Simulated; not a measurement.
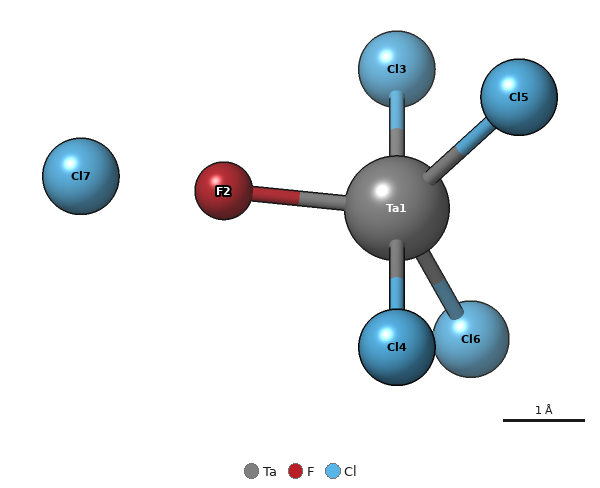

*The starting structure (ball-and-stick view, seen at a tilt; atoms are numbered from 1 in the order of the input). Sticks mark near contacts.*

Bond lengths as drawn: Cl–Ta 2.47 Å and F–Ta 2.18 Å.

## Geometry relaxation, with input and output: TaCl5F

- system: TaCl5F, multiplicity 2
- method: UKS PBE/def2-SVP

The input holds or restrains some coordinates. It belongs to a series of runs on one base structure; here: pulled along the bonds that form and break, towards end A. Figures and captions count atoms from 1; the log counts them from 0 in places.

### Input
```yaml
crystal:
  periodic: [false, false, false]
  atoms:
    - { symbol: Ta, position_ang: [0.0, 0.0, 0.0] }
    - { symbol: F, position_ang: [2.18, 0.0, 0.0] }
    - { symbol: Cl, position_ang: [0.0, 0.0, 2.47] }
    - { symbol: Cl, position_ang: [0.0, 0.0, -2.47] }
    - { symbol: Cl, position_ang: [-1.235, 2.139, 0.0] }
    - { symbol: Cl, position_ang: [-1.235, -2.139, 0.0] }
    - { symbol: Cl, position_ang: [3.98, 0.0, 0.0] }
magnetization:
  spin_polarized: true
  initial_magnetization: 1
basis:
  gaussian: { orbitals: def2-SVP }
hamiltonian:
  xc: pbe
relax:
  f_tol: 0.15
  max_steps: 25
  restrain:
    - { distance: [1, 6], at: 2.7, k: 30.0 }
    - { distance: [0, 1], at: 1.93, k: 30.0 }
```

Run on 4 threads of Arm Neoverse V1, 24 GiB of memory available, shared host.

Run as:
```bash
dft run input.yaml --threads 4 --pin off --max-ram 5120MiB --backend cpu --events-out ev --progress --plain --runs-dir out
```

### Log
```
The last accepted step is kept in [file] (removed where the run ends without a failure and the disk answers)
Engine: dft, aarch64-unknown-linux-gnu
Functional definition: PBE
  parameter kappa = 0.804
  parameter beta = 0.06672455060314922
  exchange = pbe_x(kappa = kappa, mu = beta*pi^2/3)
  correlation = pbe_c(beta = beta)
1427 factors; their error is unknown
mean field evaluation 1: about -66831.7878 eV, gradient 3.1e1 eV
mean field evaluation 2: about -66498.8971 eV, gradient 2.0e2 eV
mean field evaluation 4: about -66832.4021 eV, gradient 2.7e1 eV
mean field evaluation 8: about -66837.2245 eV, gradient 7.7e-1 eV
mean field evaluation 16: about -66837.1363 eV, gradient 1.0e-3 eV
mean field evaluation 32: about -66835.3206 eV, gradient 4.3e-2 eV
mean field evaluation 64: about -66835.1261 eV, gradient 1.1e-4 eV
mean field evaluation 96: about -66836.0448 eV, gradient 3.9e0 eV
mean field evaluation 128: about -66832.9058 eV, gradient 6.1e0 eV
mean field evaluation 160: about -66834.1798 eV, gradient 2.7e0 eV
mean field -66837.13625925 eV, -2456.2194536894 hartree, gradient 5.4e-5 eV, S^2 0.753236; 14 other end points of the search recorded, 0 dependent functions left out
the calculation of the forces begins
reference -66837.13631972 eV, -2456.2194559117 hartree; 54, 53 occupied and 82, 83 virtual orbitals, 1427 factors
relax step   1: F+E_penalty+E_count = -66837.13625925 eV  Δ(F+E_penalty+E_count) = +0.000e0 eV  max|allowed force component| = 6.509e0 eV/Å  E_restraint = 13.08750000 eV  max|allowed force component, restraints' pulls added| = 4.101e1 eV/Å  Δτ_max = 0.0000 Å  (512 SCF iters, accepted)
  distance F 1 - Cl 6 = 1.8000 Å
  distance Ta 0 - F 1 = 2.1800 Å
these checks for a lower state are left out or cut short: starts, cluster_reference, orbital_swaps, neighbouring_geometries, increment
1427 factors; their error is unknown
mean field -66838.89980631 eV, -2456.2842628485 hartree, gradient 1.4e-5 eV, S^2 0.751583; 0 other end points of the search recorded, 0 dependent functions left out
the calculation of the forces begins
reference -66838.89986738 eV, -2456.2842650926 hartree; 54, 53 occupied and 82, 83 virtual orbitals, 1427 factors
relax step   2: F+E_penalty+E_count = -66838.89980631 eV  Δ(F+E_penalty+E_count) = -1.764e0 eV  max|allowed force component| = 3.720e0 eV/Å  E_restraint = 4.80479334 eV  max|allowed force component, restraints' pulls added| = 2.246e1 eV/Å  Δτ_max = 0.1930 Å  (49 SCF iters, accepted)
  distance F 1 - Cl 6 = 2.1374 Å
  distance Ta 0 - F 1 = 1.9919 Å
these checks for a lower state are left out or cut short: starts, cluster_reference, orbital_swaps, neighbouring_geometries, increment
1427 factors; their error is unknown
mean field -66839.59041411 eV, -2456.3096422169 hartree, gradient 4.3e-6 eV, S^2 0.751521; 0 other end points of the search recorded, 0 dependent functions left out
the calculation of the forces begins
reference -66839.59047564 eV, -2456.3096444782 hartree; 54, 53 occupied and 82, 83 virtual orbitals, 1427 factors
relax step   3: F+E_penalty+E_count = -66839.59041411 eV  Δ(F+E_penalty+E_count) = -6.906e-1 eV  max|allowed force component| = 1.629e0 eV/Å  E_restraint = 0.60600718 eV  max|allowed force component, restraints' pulls added| = 5.801e0 eV/Å  Δτ_max = 0.1949 Å  (52 SCF iters, accepted)
  distance F 1 - Cl 6 = 2.5160 Å
  distance Ta 0 - F 1 = 1.8491 Å
these checks for a lower state are left out or cut short: starts, cluster_reference, orbital_swaps, neighbouring_geometries, increment
1427 factors; their error is unknown
mean field evaluation 192: about -66839.8213 eV, gradient 3.3e-2 eV
mean field -66839.73434739 eV, -2456.3149316673 hartree, gradient 2.7e-6 eV, S^2 0.751526; 0 other end points of the search recorded, 0 dependent functions left out
the calculation of the forces begins
reference -66839.73440968 eV, -2456.3149339566 hartree; 54, 53 occupied and 82, 83 virtual orbitals, 1427 factors
relax step   4: F+E_penalty+E_count = -66839.73434739 eV  Δ(F+E_penalty+E_count) = -1.439e-1 eV  max|allowed force component| = 9.749e-1 eV/Å  E_restraint = 0.00745978 eV  max|allowed force component, restraints' pulls added| = 3.616e-1 eV/Å  Δτ_max = 0.1919 Å  (65 SCF iters, accepted)
  distance F 1 - Cl 6 = 2.6963 Å
  distance Ta 0 - F 1 = 1.9080 Å
these checks for a lower state are left out or cut short: starts, cluster_reference, orbital_swaps, neighbouring_geometries, increment
1427 factors; their error is unknown
mean field -66839.75783395 eV, -2456.3157947828 hartree, gradient 2.9e-6 eV, S^2 0.751523; 0 other end points of the search recorded, 0 dependent functions left out
the calculation of the forces begins
reference -66839.75789636 eV, -2456.3157970760 hartree; 54, 53 occupied and 82, 83 virtual orbitals, 1427 factors
relax step   5: F+E_penalty+E_count = -66839.75783395 eV  Δ(F+E_penalty+E_count) = -2.349e-2 eV  max|allowed force component| = 5.499e-1 eV/Å  E_restraint = 0.00729655 eV  max|allowed force component, restraints' pulls added| = 2.267e-1 eV/Å  Δτ_max = 0.1493 Å  (65 SCF iters, accepted)
  distance F 1 - Cl 6 = 2.7003 Å
  distance Ta 0 - F 1 = 1.9079 Å
these checks for a lower state are left out or cut short: starts, cluster_reference, orbital_swaps, neighbouring_geometries, increment
1427 factors; their error is unknown
mean field evaluation 224: about -66839.7580 eV, gradient 1.7e-5 eV
mean field -66839.75800803 eV, -2456.3158011799 hartree, gradient 5.0e-6 eV, S^2 0.751524; 0 other end points of the search recorded, 0 dependent functions left out
the calculation of the forces begins
reference -66839.75807028 eV, -2456.3158034676 hartree; 54, 53 occupied and 82, 83 virtual orbitals, 1427 factors
relax step   6: F+E_penalty+E_count = -66839.75800803 eV  Δ(F+E_penalty+E_count) = -1.741e-4 eV  max|allowed force component| = 7.555e-1 eV/Å  E_restraint = 0.00554448 eV  max|allowed force component, restraints' pulls added| = 1.790e-1 eV/Å  Δτ_max = 0.0557 Å  (62 SCF iters, accepted)
  distance F 1 - Cl 6 = 2.7005 Å
  distance Ta 0 - F 1 = 1.9108 Å
these checks for a lower state are left out or cut short: starts, cluster_reference, orbital_swaps, neighbouring_geometries, increment
1427 factors; their error is unknown
mean field -66839.76138916 eV, -2456.3159254340 hartree, gradient 9.6e-6 eV, S^2 0.751524; 0 other end points of the search recorded, 0 dependent functions left out
the calculation of the forces begins
reference -66839.76145145 eV, -2456.3159277234 hartree; 54, 53 occupied and 82, 83 virtual orbitals, 1427 factors
relax step   7: F+E_penalty+E_count = -66839.76138916 eV  Δ(F+E_penalty+E_count) = -3.381e-3 eV  max|allowed force component| = 6.445e-1 eV/Å  E_restraint = 0.00640769 eV  max|allowed force component, restraints' pulls added| = 2.773e-3 eV/Å  Δτ_max = 0.0162 Å  (59 SCF iters, accepted)
  distance F 1 - Cl 6 = 2.7009 Å
  distance Ta 0 - F 1 = 1.9094 Å
1427 factors; their error is unknown
mean field evaluation 256: about -66839.7613 eV, gradient 1.3e-1 eV
mean field evaluation 288: about -66839.6022 eV, gradient 1.4e-6 eV
mean field evaluation 320: about -66839.6782 eV, gradient 1.2e0 eV
mean field evaluation 352: about -66839.6080 eV, gradient 8.6e-2 eV
```

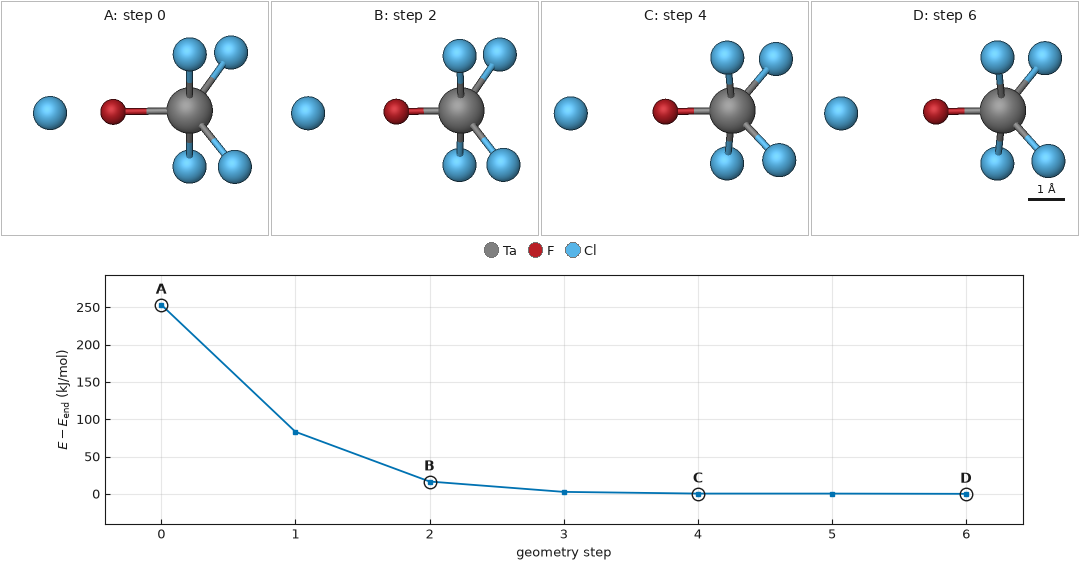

*Frames of the restrained relaxation (ball-and-stick view, seen at a tilt) above the curves, on which the letters mark them (the first geometry is step 0 here and step 1 in the log).*

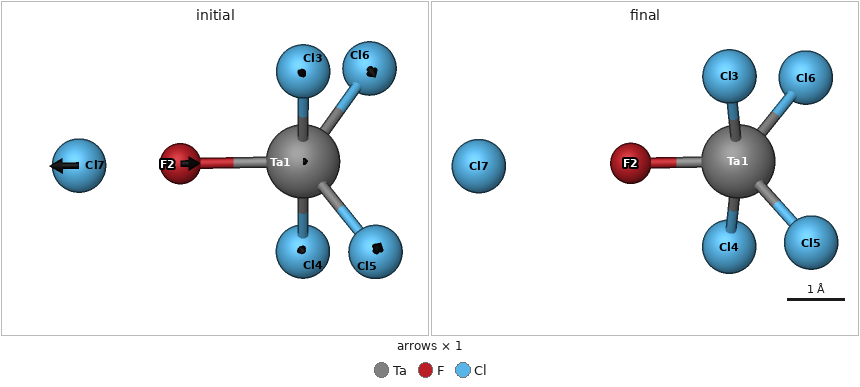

*Before (left) and after (right) the restrained relaxation, at one scale (ball-and-stick view, seen at a tilt). The black arrows give the displacements, at true length.*

The largest move after the best rigid fit is that of Cl7, 0.54 Å. By element the largest moves are Cl 0.54 Å, F 0.36 Å, Ta 0.09 Å. Among the contacts that change: Ta1–F2 2.180 → 1.909 Å, Ta1–Cl5 2.470 → 2.292 Å, Ta1–Cl3 2.470 → 2.341 Å. Among the angles that change: Cl3–Ta1–Cl4 180.0° → 172.2°, Cl5–Ta1–Cl6 120.0° → 114.1°, F2–Ta1–Cl3 90.0° → 86.1°. After 6 geometry steps the energy has fallen by 253.3 kJ/mol. Largest force component: 6.5 eV/Å at the start, 0.64 eV/Å at the end. (Atoms are counted from 1 in the order of the input.)

```
mean field -66839.76138916 eV, -2456.3159254340 hartree, gradient 9.6e-6 eV, S^2 0.751524; 11 other end points of the search recorded, 0 dependent functions left out
the calculation of the forces begins
reference -66839.76145145 eV, -2456.3159277234 hartree; 54, 53 occupied and 82, 83 virtual orbitals, 1427 factors
Total energy: -66839.76145145 eV, -2456.3159277234 hartree
Atom 0 at    -0.093130     0.000000    -0.000000 Å, force     0.617549     0.000000     0.000000 eV/Å
Atom 1 at     1.816222     0.000000     0.000000 Å, force    -0.644468     0.000000     0.000000 eV/Å
Atom 2 at     0.065379     0.000000     2.335695 Å, force    -0.000452    -0.000000     0.001813 eV/Å
Atom 3 at     0.065379    -0.000000    -2.335695 Å, force    -0.000452     0.000000    -0.001813 eV/Å
Atom 4 at    -1.340485     1.923396     0.000000 Å, force    -0.000198    -0.002773     0.000000 eV/Å
Atom 5 at    -1.340485    -1.923396    -0.000000 Å, force    -0.000198     0.002773     0.000000 eV/Å
Atom 6 at     4.517120    -0.000000    -0.000000 Å, force     0.028219    -0.000000     0.000000 eV/Å
Dipole moment:    -0.292666     0.000000    -0.000000 e Å
```

### Trajectory as extended XYZ (Å, eV, eV/Å), 7 frames, from step=1 to step=7
```
7
Properties=species:S:1:pos:R:3:forces:R:3 step=1 energy=-66837.13626
Ta    0.0000    0.0000    0.0000   -0.6099   0.0000   0.0000
F     2.1800    0.0000    0.0000   -6.5088   0.0000   0.0000
Cl    0.0000    0.0000    2.4700    0.2075   0.0000  -1.9525
Cl    0.0000    0.0000   -2.4700    0.2075   0.0000   1.9525
Cl   -1.2350    2.1390    0.0000    1.1689  -2.0175   0.0000
Cl   -1.2350   -2.1390    0.0000    1.1689   2.0175   0.0000
Cl    3.9800    0.0000    0.0000    4.3660   0.0000   0.0000
7
Properties=species:S:1:pos:R:3:forces:R:3 step=2 energy=-66838.89981
Ta   -0.0049    0.0000    0.0000    0.1776   0.0000   0.0000
F     1.9870    0.0000    0.0000   -3.7202   0.0000   0.0000
Cl    0.0044    0.0000    2.4325    0.0887   0.0000  -1.4970
Cl    0.0044    0.0000   -2.4325    0.0887   0.0000   1.4970
Cl   -1.2127    2.1005    0.0000    0.9024  -1.6615   0.0000
Cl   -1.2127   -2.1005    0.0000    0.9024   1.6615   0.0000
Cl    4.1245    0.0000    0.0000    1.5604   0.0000   0.0000
7
Properties=species:S:1:pos:R:3:forces:R:3 step=3 energy=-66839.59041
Ta   -0.0457    0.0000    0.0000   -1.6290   0.0000   0.0000
F     1.8034    0.0000    0.0000    0.4268   0.0000   0.0000
Cl    0.0025    0.0000    2.3998    0.0031   0.0000  -0.9127
Cl    0.0025    0.0000   -2.3998    0.0031   0.0000   0.9127
Cl   -1.1961    2.0637    0.0000    0.4573  -0.9336   0.0000
Cl   -1.1961   -2.0637    0.0000    0.4573   0.9336   0.0000
Cl    4.3194    0.0000    0.0000    0.2813   0.0000   0.0000
7
Properties=species:S:1:pos:R:3:forces:R:3 step=4 energy=-66839.73435
Ta   -0.0930    0.0000    0.0000    0.9749   0.0000   0.0000
F     1.8150    0.0000    0.0000   -0.7372   0.0000   0.0000
Cl   -0.0310    0.0000    2.3206    0.0888   0.0000   0.3616
Cl   -0.0310    0.0000   -2.3206    0.0888   0.0000  -0.3616
Cl   -1.2407    1.9735    0.0000   -0.2253   0.2223   0.0000
Cl   -1.2407   -1.9735    0.0000   -0.2253  -0.2223   0.0000
Cl    4.5113    0.0000    0.0000    0.0355   0.0000   0.0000
7
Properties=species:S:1:pos:R:3:forces:R:3 step=5 energy=-66839.75783
Ta   -0.0784    0.0000    0.0000    0.4349   0.0000   0.0000
F     1.8296    0.0000    0.0000   -0.5499   0.0000   0.0000
Cl    0.0704    0.0000    2.3282    0.0368   0.0000   0.1403
Cl    0.0704    0.0000   -2.3282    0.0368   0.0000  -0.1403
Cl   -1.3659    1.8923    0.0000    0.0072   0.0876   0.0000
Cl   -1.3659   -1.8923    0.0000    0.0072  -0.0876   0.0000
Cl    4.5298    0.0000    0.0000    0.0270   0.0000   0.0000
7
Properties=species:S:1:pos:R:3:forces:R:3 step=6 energy=-66839.75801
Ta   -0.1077    0.0000    0.0000    0.7555   0.0000   0.0000
F     1.8030    0.0000    0.0000   -0.6738   0.0000   0.0000
Cl    0.0805    0.0000    2.3342   -0.0477   0.0000  -0.0110
Cl    0.0805    0.0000   -2.3342   -0.0477   0.0000   0.0110
Cl   -1.3349    1.9386    0.0000   -0.0068  -0.0573   0.0000
Cl   -1.3349   -1.9386    0.0000   -0.0068   0.0573   0.0000
Cl    4.5036    0.0000    0.0000    0.0273   0.0000   0.0000
7
Properties=species:S:1:pos:R:3:forces:R:3 step=7 energy=-66839.76139
Ta   -0.0931    0.0000    0.0000    0.6175   0.0000   0.0000
F     1.8162    0.0000    0.0000   -0.6445   0.0000   0.0000
Cl    0.0654    0.0000    2.3357   -0.0005   0.0000   0.0018
Cl    0.0654    0.0000   -2.3357   -0.0005   0.0000  -0.0018
Cl   -1.3405    1.9234    0.0000   -0.0002  -0.0028   0.0000
Cl   -1.3405   -1.9234    0.0000   -0.0002   0.0028   0.0000
Cl    4.5171    0.0000    0.0000    0.0282   0.0000   0.0000
```

### Summary

```tsv
quantity	value
outcome	converged under the restraints of the input
total energy	−66839.7615 eV
mean-field energy	−66839.7615 eV
⟨S²⟩	0.752
largest force (length of the vector) at the end, held atoms and coordinates included	0.644 eV/Å
wall time	1.9 min (CPU time 7.4 min)
peak memory	0.43 GiB
```
